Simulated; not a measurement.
# Sn on the Mg site in MgO: how the atoms around it move

Sn on the Mg site in MgO, a crystal with space group Fm3̄m: charge state +1, in a supercell of 64 atoms whose total spin moment was set to 1 μB. The atoms were relaxed with PBEsol.

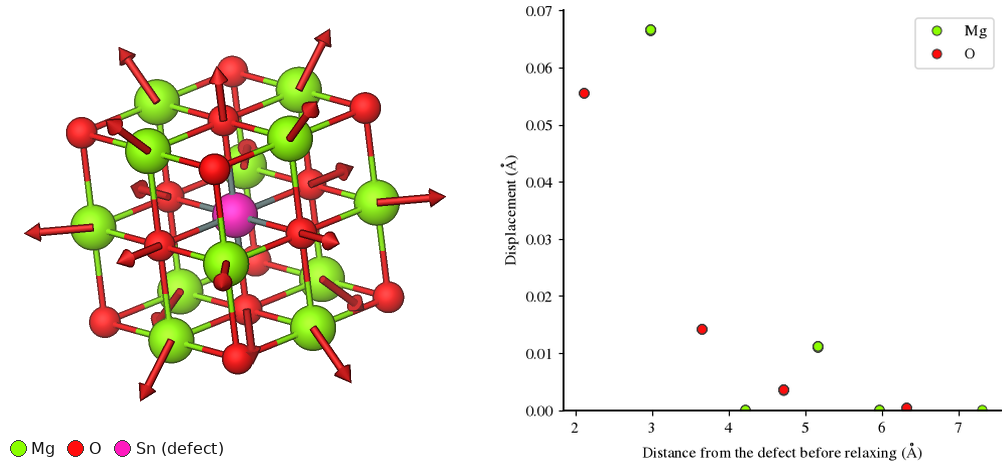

Left: the surroundings of the defect before relaxing, with arrows 22 times as long as the displacements. Right: how far each other atom moves.

The nearest neighbours of the Sn atom are six O. Their distance from it grows from 2.11 to 2.16 Å on average. The largest displacement of another atom is 0.07 Å; beyond 4.2 Å, half the shortest distance between a defect and its periodic image, no atom moves by more than 0.02 Å.

Measured cost: 43 s on 4 threads of Arm Neoverse V1, shared host (relaxation of atoms, PBEsol, spin-polarised, Mg31SnO32, 64 atoms, charge +1, k-mesh 1×1×1, cutoff 420 eV).
